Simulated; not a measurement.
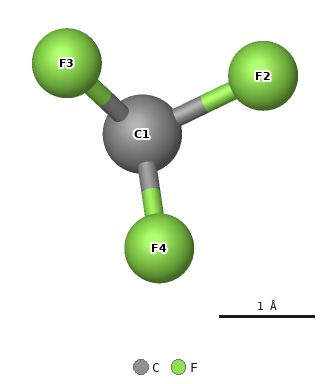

Figure 1. The input geometry (ball-and-stick view, seen at a tilt; atoms are numbered from 1 in the order of the input). Bond lengths as drawn: C–F 1.43 Å.

**Single-point calculation of CF3 (charge −1)**

CF3, charge −1, computed with B2PLYP/def2-SVP, RKS.

The geometry was optimised with B3LYP/def2-SVP.

Input file
```yaml
basis:
  gaussian:
    orbitals: def2-SVP
crystal:
  periodic: [false, false, false]
  atoms:
    - {symbol: C, position_ang: [-0.373501, 0.620863, -0.005705]}
    - {symbol: F, position_ang: [-0.878900, 1.115789, 1.237721]}
    - {symbol: F, position_ang: [0.283442, 1.799309, -0.481285]}
    - {symbol: F, position_ang: [-1.568682, 0.682229, -0.789451]}
total_charge: -1
hamiltonian:
  xc: {name: B2PLYP}
correlation:
  frozen_orbitals: {C: 1, F: 1}
```

Run on 8 threads of Arm Neoverse V2, 24 GiB of memory available, shared host.

Run as:
```bash
dft run molecule.yaml --threads 8 --pin off --max-ram 17400MiB --events-out events.jsonl --progress --plain --runs-dir runs
```

Log
```
Functional definition: B2PLYP
  name "B2PLYP"
  parameter a = 0.53
  parameter c = 0.27
  exchange = (1 - a)*b88_x + a*exact_x
  correlation = (1 - c)*lyp_c + c*(mp2_os + mp2_ss)
534 factors; integrals over basis functions are off by at most 1.5e-3 eV
mean field evaluation 1: about -9164.9126 eV, gradient 2.3e1 eV
mean field evaluation 2: about -9165.1544 eV, gradient 2.3e1 eV
mean field evaluation 4: about -9166.1247 eV, gradient 3.6e0 eV
mean field evaluation 8: about -9166.1549 eV, gradient 2.9e-2 eV
mean field evaluation 16: about -9166.1549 eV, gradient 8.2e-6 eV
mean field -9166.15488298 eV, -336.8499789065 hartree, gradient 8.2e-6 eV, S^2 0.000000; 0 other end points of the search recorded, 0 dependent functions left out
4 core orbitals not correlated: weight in the atoms' cores, before any rotation towards them, 1.000 or more for the frozen orbitals, at most 0.000 for the correlated occupied ones
reference -9166.15495519 eV, -336.8499815602 hartree; 13, 13 occupied and 39, 39 virtual orbitals, 534 factors
second order -22.24314123 eV of doubles, -0.00000000 eV of singles
Total energy: -9172.16060332 eV, -337.0706850583 hartree
```

Results in brief

- outcome: converged
- total energy: −337.070685 hartree
- SCF energy: −336.849982 hartree
- basis functions: 56
- SCF solution under orbital rotations: stable
- peak memory: 0.093 GiB

The run behind this (4 atoms in its input) took 0.3 s of wall time on 8 threads of Arm Neoverse V2. The machine was shared with other jobs. The program was a development build.
